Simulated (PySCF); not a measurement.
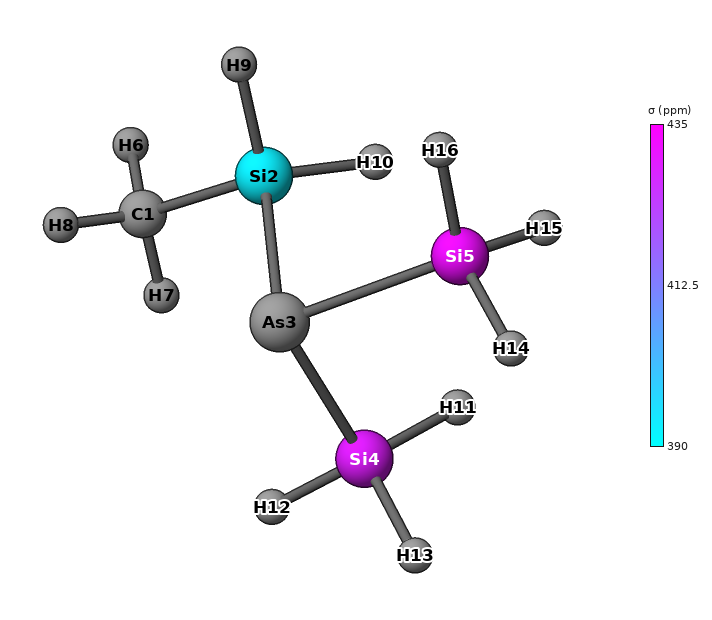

Atoms are coloured by their isotropic NMR shieldings (Si only, the others grey). Computed geometry: PBE0-D3(BJ)/def2-SVP optimisation. No frequency run is at hand to confirm it as a minimum. Method: GIAO KT3/pcSseg-1 NMR shielding, non-relativistic, gas phase (PySCF 2.14.0).

Give the isotropic NMR shieldings of the Si atoms atom by atom.

```json
{"atom": "Si2", "σ (ppm)": "392.6"}
{"atom": "Si4", "σ (ppm)": "429.5"}
{"atom": "Si5", "σ (ppm)": "432.1"}
```

Timing: the KT3/pcSseg-1 NMR shielding run behind this (16 atoms in its input) took 35 s (wall time) on one thread (processor not recorded).
